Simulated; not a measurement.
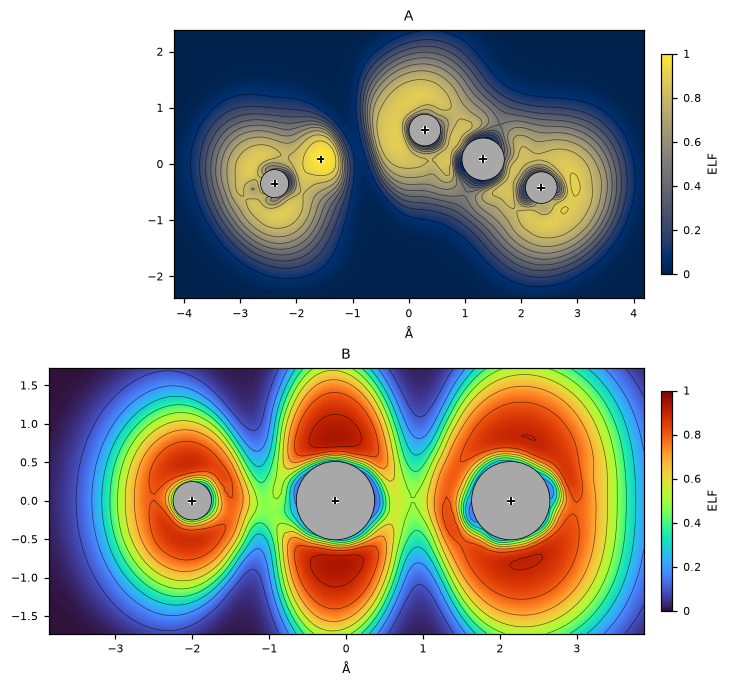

The ELF of 2 systems, each on a plane through atoms (crosses mark nuclei in the plane; grey discs cover the cores).

The calculation used RKS PBE0-D4/def2-TZVPPD.

System 1: HF···CO2, the molecular plane. Geometry: PBE0-D4/def2-TZVP.

```csv
atom,x (Å),y (Å),z (Å)
F,0.0024,0.0928,-2.4131
H,-0.0781,0.3578,-1.5311
O,0.1950,-0.8184,2.2410
C,0.0263,-0.1543,1.3149
O,-0.1457,0.5223,0.3882
```

System 2: F···Cl2 (SMILES [F-].ClCl) (charge −1), a plane that holds the molecular axis. Geometry: PBE0-D4/def2-TZVP.

| atom | x (Å) | y (Å) | z (Å) |
| --- | --- | --- | --- |
| F | -0.5301 | 0.3972 | -1.8887 |
| Cl | -0.0372 | 0.0278 | -0.1314 |
| Cl | 0.5674 | -0.4251 | 2.0201 |

### Which map belongs to which system?

Panel A is system 1, HF···CO2: the plane holds F, H, O and C. O5···H2 (1.93 Å): the ELF dips to about 0.05 between them: a closed-shell contact with the geometry of a hydrogen bond. Panel B is system 2, F···Cl2: the plane holds F and Cl. Cl2···F1 (1.86 Å): the ELF peaks at about 0.80 in the valence shell of F, 0.5 Å from its nucleus, and is about 0.45 at the midpoint.

Two timed runs behind this (PBE0-D4/def2-TZVPPD; inputs of 3 to 5 atoms) took 1.2 s of wall time each, on 2 threads of Arm Neoverse V2. Launch command: `dft run in.yaml --threads 2 --pin off --events-out ev --progress --plain --max-ram 5222MiB`. The hosts were shared, so the times are rough. The program was a development build.
